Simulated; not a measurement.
**Run report: C₂H₅FSSi, molecular dynamics (part 1 of 5)**

System: C₂H₅FSSi, SMILES FC(S)=C[SiH3].
Method: RKS PBE0-D4/6-31G.

It belongs to a series of runs on one base structure; here: dynamics from the start.

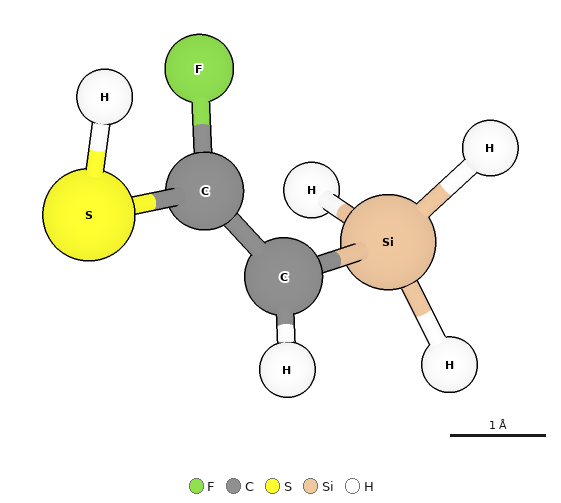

**Figure 1.** The input geometry (ball-and-stick view, seen at a tilt).

### Input
```yaml
crystal:
  periodic: [false, false, false]
  atoms:
    - { symbol: F, position_ang: [-1.075363, 1.255565, 0.65228] }
    - { symbol: C, position_ang: [-0.093465, 0.350839, 1.040482] }
    - { symbol: S, position_ang: [0.218389, 0.417063, 2.826522] }
    - { symbol: C, position_ang: [0.456381, -0.473732, 0.15737] }
    - { symbol: Si, position_ang: [-0.094939, -0.541476, -1.654013] }
    - { symbol: H, position_ang: [0.120874, 1.784274, 2.926171] }
    - { symbol: H, position_ang: [1.249458, -1.130464, 0.498496] }
    - { symbol: H, position_ang: [-1.582379, -0.714211, -1.759147] }
    - { symbol: H, position_ang: [0.294799, 0.712846, -2.384393] }
    - { symbol: H, position_ang: [0.589544, -1.711903, -2.300769] }
basis:
  gaussian: { orbitals: "6-31G" }
hamiltonian:
  xc: pbe0
  dispersion: d4
md:
  timestep: 0.5
  n_steps: 150
  ensemble: nvt_nose_hoover
  temperature: 700.0
  initial_velocities: maxwell_boltzmann
  seed: 61898
  masses: [{ species: H, mass: 2.014 }]
scf:
  lower_state_search: "off"
```

Run on 1 thread of AMD EPYC (Zen 3), 189 GiB of memory available, shared host.

Run as:
```bash
dft run input.yaml --threads 1 --pin off --max-ram 2048MiB --backend cpu --events-out ev --progress --plain --runs-dir out
```

### What the program printed
```
Engine: dft, x86_64-unknown-linux-gnu
Functional definition: PBE0
  parameter a = 0.25
  parameter kappa = 0.804
  parameter beta = 0.06672455060314922
  exchange = (1 - a)*pbe_x(kappa = kappa, mu = beta*pi^2/3) + a*exact_x
  correlation = pbe_c(beta = beta)
these checks for a lower state are left out or cut short: stability, starts, cluster_reference, orbital_swaps, neighbouring_geometries, increment
835 factors; integrals over basis functions are off by at most 1.8e-4 eV
mean field evaluation 1: about -23564.7356 eV, gradient 3.7e1 eV
mean field evaluation 2: about -23561.3225 eV, gradient 4.9e1 eV
mean field evaluation 4: about -23568.0408 eV, gradient 2.4e0 eV
mean field evaluation 8: about -23568.0499 eV, gradient 6.2e-2 eV
mean field evaluation 16: about -23568.0499 eV, gradient 9.9e-7 eV
mean field -23568.04990808 eV, -866.1098591241 hartree, gradient 9.9e-7 eV, S^2 0.000000; 0 other end points of the search recorded, 0 dependent functions left out
the calculation of the forces begins
reference -23568.04993531 eV, -866.1098601247 hartree; 28, 28 occupied and 35, 35 virtual orbitals, 835 factors
md step     0: t =     0.00 fs  T =   700.0 K  F+E_penalty+E_count = -23568.24251806 eV  E_kin = 0.723856 eV  conserved = -23567.51866206 eV  (14 SCF iters)
these checks for a lower state are left out or cut short: stability, starts, cluster_reference, orbital_swaps, neighbouring_geometries, increment
835 factors; integrals over basis functions are off by at most 1.8e-4 eV
mean field -23568.04491634 eV, -866.1096756810 hartree, gradient 1.9e-6 eV, S^2 0.000000; 0 other end points of the search recorded, 0 dependent functions left out
the calculation of the forces begins
reference -23568.04494362 eV, -866.1096766833 hartree; 28, 28 occupied and 35, 35 virtual orbitals, 835 factors
md step     1: t =     0.50 fs  T =   695.1 K  F+E_penalty+E_count = -23568.23739399 eV  E_kin = 0.718773 eV  conserved = -23567.51862110 eV  (20 SCF iters)
[... from here on the SCF iterations and repeated set-up lines of each step are left out, up to the last step ...]
md step     2: t =     1.00 fs  T =   680.8 K  F+E_penalty+E_count = -23568.22256973 eV  E_kin = 0.704035 eV  conserved = -23567.51853471 eV  (20 SCF iters)
md step     3: t =     1.50 fs  T =   658.5 K  F+E_penalty+E_count = -23568.19935416 eV  E_kin = 0.680944 eV  conserved = -23567.51841201 eV  (20 SCF iters)
md step     4: t =     2.00 fs  T =   629.9 K  F+E_penalty+E_count = -23568.16963993 eV  E_kin = 0.651380 eV  conserved = -23567.51826483 eV  (20 SCF iters)
md step     5: t =     2.50 fs  T =   597.3 K  F+E_penalty+E_count = -23568.13571359 eV  E_kin = 0.617618 eV  conserved = -23567.51810734 eV  (20 SCF iters)
md step     6: t =     3.00 fs  T =   562.9 K  F+E_penalty+E_count = -23568.10002951 eV  E_kin = 0.582096 eV  conserved = -23567.51795551 eV  (19 SCF iters)
md step     7: t =     3.50 fs  T =   529.1 K  F+E_penalty+E_count = -23568.06496698 eV  E_kin = 0.547181 eV  conserved = -23567.51782297 eV  (19 SCF iters)
md step     8: t =     4.00 fs  T =   498.0 K  F+E_penalty+E_count = -23568.03260594 eV  E_kin = 0.514942 eV  conserved = -23567.51772183 eV  (19 SCF iters)
md step     9: t =     4.50 fs  T =   470.9 K  F+E_penalty+E_count = -23568.00454122 eV  E_kin = 0.486966 eV  conserved = -23567.51765951 eV  (20 SCF iters)
md step    10: t =     5.00 fs  T =   448.9 K  F+E_penalty+E_count = -23567.98176520 eV  E_kin = 0.464245 eV  conserved = -23567.51763793 eV  (20 SCF iters)
md step    11: t =     5.50 fs  T =   432.4 K  F+E_penalty+E_count = -23567.96463094 eV  E_kin = 0.447135 eV  conserved = -23567.51765418 eV  (20 SCF iters)
md step    12: t =     6.00 fs  T =   421.0 K  F+E_penalty+E_count = -23567.95289368 eV  E_kin = 0.435398 eV  conserved = -23567.51770126 eV  (20 SCF iters)
md step    13: t =     6.50 fs  T =   414.2 K  F+E_penalty+E_count = -23567.94581656 eV  E_kin = 0.428307 eV  conserved = -23567.51776982 eV  (20 SCF iters)
md step    14: t =     7.00 fs  T =   410.8 K  F+E_penalty+E_count = -23567.94231541 eV  E_kin = 0.424789 eV  conserved = -23567.51784965 eV  (20 SCF iters)
md step    15: t =     7.50 fs  T =   409.6 K  F+E_penalty+E_count = -23567.94111567 eV  E_kin = 0.423578 eV  conserved = -23567.51793169 eV  (20 SCF iters)
md step    16: t =     8.00 fs  T =   409.4 K  F+E_penalty+E_count = -23567.94089609 eV  E_kin = 0.423361 eV  conserved = -23567.51800923 eV  (20 SCF iters)
md step    17: t =     8.50 fs  T =   409.0 K  F+E_penalty+E_count = -23567.94040238 eV  E_kin = 0.422888 eV  conserved = -23567.51807709 eV  (20 SCF iters)
md step    18: t =     9.00 fs  T =   407.2 K  F+E_penalty+E_count = -23567.93852837 eV  E_kin = 0.421056 eV  conserved = -23567.51813245 eV  (20 SCF iters)
md step    19: t =     9.50 fs  T =   403.2 K  F+E_penalty+E_count = -23567.93436464 eV  E_kin = 0.416956 eV  conserved = -23567.51817440 eV  (20 SCF iters)
md step    20: t =    10.00 fs  T =   396.4 K  F+E_penalty+E_count = -23567.92722373 eV  E_kin = 0.409900 eV  conserved = -23567.51820259 eV  (20 SCF iters)
md step    21: t =    10.50 fs  T =   386.3 K  F+E_penalty+E_count = -23567.91665341 eV  E_kin = 0.399435 eV  conserved = -23567.51821594 eV  (20 SCF iters)
md step    22: t =    11.00 fs  T =   372.7 K  F+E_penalty+E_count = -23567.90244992 eV  E_kin = 0.385358 eV  conserved = -23567.51821369 eV  (20 SCF iters)
md step    23: t =    11.50 fs  T =   355.6 K  F+E_penalty+E_count = -23567.88467328 eV  E_kin = 0.367729 eV  conserved = -23567.51819459 eV  (20 SCF iters)
md step    24: t =    12.00 fs  T =   335.5 K  F+E_penalty+E_count = -23567.86366787 eV  E_kin = 0.346892 eV  conserved = -23567.51815711 eV  (20 SCF iters)
md step    25: t =    12.50 fs  T =   312.8 K  F+E_penalty+E_count = -23567.84008296 eV  E_kin = 0.323496 eV  conserved = -23567.51810009 eV  (20 SCF iters)
md step    26: t =    13.00 fs  T =   288.7 K  F+E_penalty+E_count = -23567.81488339 eV  E_kin = 0.298503 eV  conserved = -23567.51802397 eV  (20 SCF iters)
md step    27: t =    13.50 fs  T =   264.2 K  F+E_penalty+E_count = -23567.78933618 eV  E_kin = 0.273176 eV  conserved = -23567.51793172 eV  (20 SCF iters)
md step    28: t =    14.00 fs  T =   240.8 K  F+E_penalty+E_count = -23567.76495922 eV  E_kin = 0.249027 eV  conserved = -23567.51782919 eV  (20 SCF iters)
md step    29: t =    14.50 fs  T =   220.2 K  F+E_penalty+E_count = -23567.74342222 eV  E_kin = 0.227717 eV  conserved = -23567.51772528 eV  (20 SCF iters)
md step    30: t =    15.00 fs  T =   204.0 K  F+E_penalty+E_count = -23567.72639812 eV  E_kin = 0.210906 eV  conserved = -23567.51763208 eV  (15 SCF iters)
md step    31: t =    15.50 fs  T =   193.5 K  F+E_penalty+E_count = -23567.71537384 eV  E_kin = 0.200071 eV  conserved = -23567.51756311 eV  (15 SCF iters)
md step    32: t =    16.00 fs  T =   189.8 K  F+E_penalty+E_count = -23567.71144457 eV  E_kin = 0.196298 eV  conserved = -23567.51752997 eV  (15 SCF iters)
md step    33: t =    16.50 fs  T =   193.5 K  F+E_penalty+E_count = -23567.71513081 eV  E_kin = 0.200104 eV  conserved = -23567.51754095 eV  (15 SCF iters)
md step    34: t =    17.00 fs  T =   204.3 K  F+E_penalty+E_count = -23567.72625325 eV  E_kin = 0.211312 eV  conserved = -23567.51759834 eV  (20 SCF iters)
md step    35: t =    17.50 fs  T =   221.5 K  F+E_penalty+E_count = -23567.74390014 eV  E_kin = 0.229020 eV  conserved = -23567.51769764 eV  (20 SCF iters)
md step    36: t =    18.00 fs  T =   243.4 K  F+E_penalty+E_count = -23567.76650060 eV  E_kin = 0.251675 eV  conserved = -23567.51782761 eV  (20 SCF iters)
md step    37: t =    18.50 fs  T =   268.1 K  F+E_penalty+E_count = -23567.79199817 eV  E_kin = 0.277239 eV  conserved = -23567.51797258 eV  (20 SCF iters)
md step    38: t =    19.00 fs  T =   293.4 K  F+E_penalty+E_count = -23567.81809480 eV  E_kin = 0.303434 eV  conserved = -23567.51811496 eV  (20 SCF iters)
md step    39: t =    19.50 fs  T =   317.2 K  F+E_penalty+E_count = -23567.84252544 eV  E_kin = 0.328013 eV  conserved = -23567.51823807 eV  (20 SCF iters)
md step    40: t =    20.00 fs  T =   337.5 K  F+E_penalty+E_count = -23567.86331948 eV  E_kin = 0.349018 eV  conserved = -23567.51832816 eV  (20 SCF iters)
md step    41: t =    20.50 fs  T =   353.0 K  F+E_penalty+E_count = -23567.87901435 eV  E_kin = 0.364991 eV  conserved = -23567.51837685 eV  (20 SCF iters)
md step    42: t =    21.00 fs  T =   362.8 K  F+E_penalty+E_count = -23567.88879444 eV  E_kin = 0.375116 eV  conserved = -23567.51838086 eV  (20 SCF iters)
md step    43: t =    21.50 fs  T =   366.8 K  F+E_penalty+E_count = -23567.89254788 eV  E_kin = 0.379273 eV  conserved = -23567.51834185 eV  (20 SCF iters)
md step    44: t =    22.00 fs  T =   365.6 K  F+E_penalty+E_count = -23567.89084146 eV  E_kin = 0.378017 eV  conserved = -23567.51826600 eV  (20 SCF iters)
md step    45: t =    22.50 fs  T =   360.2 K  F+E_penalty+E_count = -23567.88482327 eV  E_kin = 0.372483 eV  conserved = -23567.51816362 eV  (20 SCF iters)
md step    46: t =    23.00 fs  T =   352.2 K  F+E_penalty+E_count = -23567.87606654 eV  E_kin = 0.364226 eV  conserved = -23567.51804714 eV  (20 SCF iters)
md step    47: t =    23.50 fs  T =   343.3 K  F+E_penalty+E_count = -23567.86637556 eV  E_kin = 0.355036 eV  conserved = -23567.51792972 eV  (20 SCF iters)
md step    48: t =    24.00 fs  T =   335.3 K  F+E_penalty+E_count = -23567.85757555 eV  E_kin = 0.346725 eV  conserved = -23567.51782451 eV  (20 SCF iters)
md step    49: t =    24.50 fs  T =   329.7 K  F+E_penalty+E_count = -23567.85130797 eV  E_kin = 0.340925 eV  conserved = -23567.51774291 eV  (20 SCF iters)
md step    50: t =    25.00 fs  T =   327.7 K  F+E_penalty+E_count = -23567.84885507 eV  E_kin = 0.338913 eV  conserved = -23567.51769248 eV  (20 SCF iters)
md step    51: t =    25.50 fs  T =   330.2 K  F+E_penalty+E_count = -23567.85101544 eV  E_kin = 0.341489 eV  conserved = -23567.51767690 eV  (20 SCF iters)
md step    52: t =    26.00 fs  T =   337.4 K  F+E_penalty+E_count = -23567.85804205 eV  E_kin = 0.348913 eV  conserved = -23567.51769584 eV  (20 SCF iters)
md step    53: t =    26.50 fs  T =   349.0 K  F+E_penalty+E_count = -23567.86964755 eV  E_kin = 0.360906 eV  conserved = -23567.51774494 eV  (19 SCF iters)
md step    54: t =    27.00 fs  T =   364.3 K  F+E_penalty+E_count = -23567.88507179 eV  E_kin = 0.376723 eV  conserved = -23567.51781642 eV  (20 SCF iters)
md step    55: t =    27.50 fs  T =   382.2 K  F+E_penalty+E_count = -23567.90319793 eV  E_kin = 0.395261 eV  conserved = -23567.51790101 eV  (20 SCF iters)
md step    56: t =    28.00 fs  T =   401.5 K  F+E_penalty+E_count = -23567.92269483 eV  E_kin = 0.415199 eV  conserved = -23567.51798943 eV  (19 SCF iters)
md step    57: t =    28.50 fs  T =   420.8 K  F+E_penalty+E_count = -23567.94216388 eV  E_kin = 0.435151 eV  conserved = -23567.51807335 eV  (20 SCF iters)
md step    58: t =    29.00 fs  T =   438.8 K  F+E_penalty+E_count = -23567.96027153 eV  E_kin = 0.453787 eV  conserved = -23567.51814643 eV  (20 SCF iters)
md step    59: t =    29.50 fs  T =   454.5 K  F+E_penalty+E_count = -23567.97585266 eV  E_kin = 0.469945 eV  conserved = -23567.51820416 eV  (20 SCF iters)
md step    60: t =    30.00 fs  T =   466.8 K  F+E_penalty+E_count = -23567.98798068 eV  E_kin = 0.482696 eV  conserved = -23567.51824468 eV  (20 SCF iters)
md step    61: t =    30.50 fs  T =   475.2 K  F+E_penalty+E_count = -23567.99600269 eV  E_kin = 0.491382 eV  conserved = -23567.51826790 eV  (20 SCF iters)
md step    62: t =    31.00 fs  T =   479.3 K  F+E_penalty+E_count = -23567.99954675 eV  E_kin = 0.495625 eV  conserved = -23567.51827409 eV  (20 SCF iters)
md step    63: t =    31.50 fs  T =   479.0 K  F+E_penalty+E_count = -23567.99851383 eV  E_kin = 0.495318 eV  conserved = -23567.51826537 eV  (20 SCF iters)
md step    64: t =    32.00 fs  T =   474.4 K  F+E_penalty+E_count = -23567.99305646 eV  E_kin = 0.490605 eV  conserved = -23567.51824286 eV  (20 SCF iters)
md step    65: t =    32.50 fs  T =   466.0 K  F+E_penalty+E_count = -23567.98356000 eV  E_kin = 0.481866 eV  conserved = -23567.51820750 eV  (20 SCF iters)
md step    66: t =    33.00 fs  T =   454.2 K  F+E_penalty+E_count = -23567.97062615 eV  E_kin = 0.469694 eV  conserved = -23567.51815981 eV  (20 SCF iters)
md step    67: t =    33.50 fs  T =   439.9 K  F+E_penalty+E_count = -23567.95506078 eV  E_kin = 0.454891 eV  conserved = -23567.51810052 eV  (20 SCF iters)
md step    68: t =    34.00 fs  T =   424.0 K  F+E_penalty+E_count = -23567.93786011 eV  E_kin = 0.438450 eV  conserved = -23567.51803062 eV  (20 SCF iters)
md step    69: t =    34.50 fs  T =   407.6 K  F+E_penalty+E_count = -23567.92018838 eV  E_kin = 0.421529 eV  conserved = -23567.51795228 eV  (20 SCF iters)
md step    70: t =    35.00 fs  T =   392.1 K  F+E_penalty+E_count = -23567.90333506 eV  E_kin = 0.405415 eV  conserved = -23567.51786967 eV  (20 SCF iters)
md step    71: t =    35.50 fs  T =   378.5 K  F+E_penalty+E_count = -23567.88864234 eV  E_kin = 0.391444 eV  conserved = -23567.51779004 eV  (20 SCF iters)
md step    72: t =    36.00 fs  T =   368.3 K  F+E_penalty+E_count = -23567.87739470 eV  E_kin = 0.380896 eV  conserved = -23567.51772253 eV  (20 SCF iters)
md step    73: t =    36.50 fs  T =   362.5 K  F+E_penalty+E_count = -23567.87067654 eV  E_kin = 0.374853 eV  conserved = -23567.51767638 eV  (20 SCF iters)
md step    74: t =    37.00 fs  T =   361.7 K  F+E_penalty+E_count = -23567.86921636 eV  E_kin = 0.374040 eV  conserved = -23567.51766190 eV  (20 SCF iters)
md step    75: t =    37.50 fs  T =   366.2 K  F+E_penalty+E_count = -23567.87323690 eV  E_kin = 0.378682 eV  conserved = -23567.51768605 eV  (20 SCF iters)
md step    76: t =    38.00 fs  T =   375.6 K  F+E_penalty+E_count = -23567.88235302 eV  E_kin = 0.388403 eV  conserved = -23567.51775032 eV  (20 SCF iters)
md step    77: t =    38.50 fs  T =   388.9 K  F+E_penalty+E_count = -23567.89554882 eV  E_kin = 0.402198 eV  conserved = -23567.51785048 eV  (20 SCF iters)
md step    78: t =    39.00 fs  T =   404.7 K  F+E_penalty+E_count = -23567.91125144 eV  E_kin = 0.418512 eV  conserved = -23567.51797513 eV  (20 SCF iters)
md step    79: t =    39.50 fs  T =   421.1 K  F+E_penalty+E_count = -23567.92750741 eV  E_kin = 0.435411 eV  conserved = -23567.51810859 eV  (20 SCF iters)
md step    80: t =    40.00 fs  T =   436.0 K  F+E_penalty+E_count = -23567.94223251 eV  E_kin = 0.450829 eV  conserved = -23567.51823116 eV  (20 SCF iters)
md step    81: t =    40.50 fs  T =   447.6 K  F+E_penalty+E_count = -23567.95350333 eV  E_kin = 0.462856 eV  conserved = -23567.51832561 eV  (20 SCF iters)
md step    82: t =    41.00 fs  T =   454.5 K  F+E_penalty+E_count = -23567.95982855 eV  E_kin = 0.470007 eV  conserved = -23567.51837815 eV  (20 SCF iters)
md step    83: t =    41.50 fs  T =   455.9 K  F+E_penalty+E_count = -23567.96036021 eV  E_kin = 0.471431 eV  conserved = -23567.51838236 eV  (20 SCF iters)
md step    84: t =    42.00 fs  T =   451.6 K  F+E_penalty+E_count = -23567.95500123 eV  E_kin = 0.467019 eV  conserved = -23567.51833869 eV  (20 SCF iters)
md step    85: t =    42.50 fs  T =   442.3 K  F+E_penalty+E_count = -23567.94439669 eV  E_kin = 0.457397 eV  conserved = -23567.51825531 eV  (20 SCF iters)
md step    86: t =    43.00 fs  T =   429.2 K  F+E_penalty+E_count = -23567.92980877 eV  E_kin = 0.443804 eV  conserved = -23567.51814642 eV  (20 SCF iters)
md step    87: t =    43.50 fs  T =   413.8 K  F+E_penalty+E_count = -23567.91290003 eV  E_kin = 0.427880 eV  conserved = -23567.51802914 eV  (20 SCF iters)
md step    88: t =    44.00 fs  T =   397.8 K  F+E_penalty+E_count = -23567.89546685 eV  E_kin = 0.411400 eV  conserved = -23567.51792081 eV  (20 SCF iters)
md step    89: t =    44.50 fs  T =   383.0 K  F+E_penalty+E_count = -23567.87917071 eV  E_kin = 0.396011 eV  conserved = -23567.51783623 eV  (20 SCF iters)
md step    90: t =    45.00 fs  T =   370.4 K  F+E_penalty+E_count = -23567.86531366 eV  E_kin = 0.383010 eV  conserved = -23567.51778386 eV  (20 SCF iters)
md step    91: t =    45.50 fs  T =   360.9 K  F+E_penalty+E_count = -23567.85469935 eV  E_kin = 0.373204 eV  conserved = -23567.51776672 eV  (20 SCF iters)
md step    92: t =    46.00 fs  T =   354.8 K  F+E_penalty+E_count = -23567.84759007 eV  E_kin = 0.366864 eV  conserved = -23567.51778071 eV  (20 SCF iters)
md step    93: t =    46.50 fs  T =   351.8 K  F+E_penalty+E_count = -23567.84376220 eV  E_kin = 0.363784 eV  conserved = -23567.51781753 eV  (20 SCF iters)
md step    94: t =    47.00 fs  T =   351.4 K  F+E_penalty+E_count = -23567.84263114 eV  E_kin = 0.363394 eV  conserved = -23567.51786695 eV  (19 SCF iters)
md step    95: t =    47.50 fs  T =   352.9 K  F+E_penalty+E_count = -23567.84341100 eV  E_kin = 0.364925 eV  conserved = -23567.51791789 eV  (19 SCF iters)
md step    96: t =    48.00 fs  T =   355.5 K  F+E_penalty+E_count = -23567.84527733 eV  E_kin = 0.367564 eV  conserved = -23567.51796304 eV  (20 SCF iters)
md step    97: t =    48.50 fs  T =   358.4 K  F+E_penalty+E_count = -23567.84749425 eV  E_kin = 0.370581 eV  conserved = -23567.51799669 eV  (20 SCF iters)
md step    98: t =    49.00 fs  T =   361.1 K  F+E_penalty+E_count = -23567.84950018 eV  E_kin = 0.373418 eV  conserved = -23567.51801672 eV  (20 SCF iters)
md step    99: t =    49.50 fs  T =   363.3 K  F+E_penalty+E_count = -23567.85094254 eV  E_kin = 0.375721 eV  conserved = -23567.51802411 eV  (20 SCF iters)
md step   100: t =    50.00 fs  T =   364.9 K  F+E_penalty+E_count = -23567.85166951 eV  E_kin = 0.377333 eV  conserved = -23567.51802166 eV  (20 SCF iters)
md step   101: t =    50.50 fs  T =   365.8 K  F+E_penalty+E_count = -23567.85169185 eV  E_kin = 0.378260 eV  conserved = -23567.51801256 eV  (20 SCF iters)
```

The PBE0-D4/6-31G dynamics run behind this (10 atoms in its input) needed 15 min (wall time) on one thread of AMD EPYC (Zen 3). The machine was shared with other jobs. The program was a development build.
